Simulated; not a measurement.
For Pd⁺ in [Kr] 4d9, the spin moment of the 4d shell is fixed at a series of values. Theory: scalar-relativistic Kohn-Sham, PBE, spin-polarised, spherical densities, point nucleus (computed with the in-house radial solver). Wanted, and plotted below: the energy and the exchange splitting.

The energy falls with the moment, to −0.167 eV at M = 1 μB, the largest moment run; with one electron or hole in the shell the exact energy would hardly depend on M, so most of the fall is the functional's fractional-spin error. A fit E = −I M²/4 gives an exchange integral I of about 0.67 eV, and the exchange splitting grows nearly in proportion to M, to 0.666 eV (0.67 eV per μB).

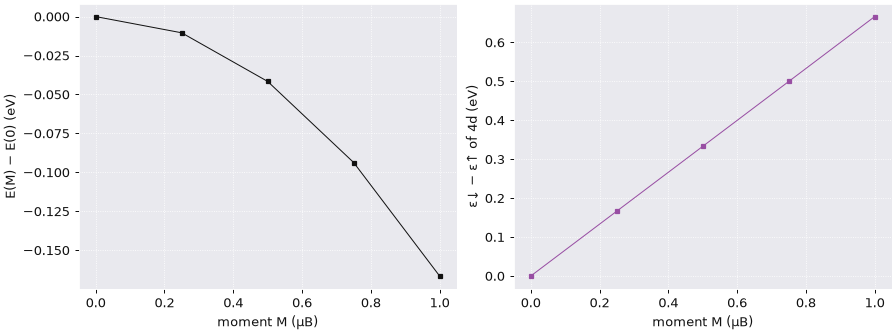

Time and hardware: 5 timed runs behind this took 0.26 s of wall time each, on one thread (processor not recorded).
